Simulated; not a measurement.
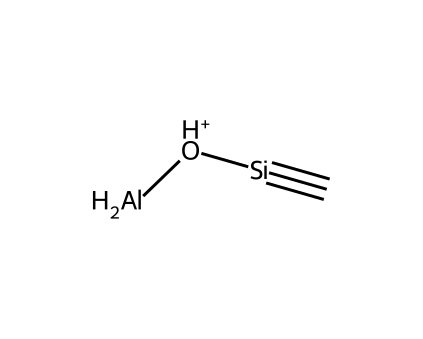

(Drawn from a calculation with the program.)

Skeletal drawing of a molecule. The species has charge +1 and is a spin singlet.

Write the SMILES.

Answer. C#[Si][OH+][AlH2]

What is the molecular formula?

Answer. CH4AlOSi, charge +1.

An optimisation with PBE0-D4/def2-TZVP gave a structure of which point group?

Answer. Cs.

The PBE0-D4/def2-TZVP relaxation behind this (8 atoms in its input) took 62 s on 2 threads of Intel Xeon 6975P-C. The host was shared, so the time is rough. The program was a development build.
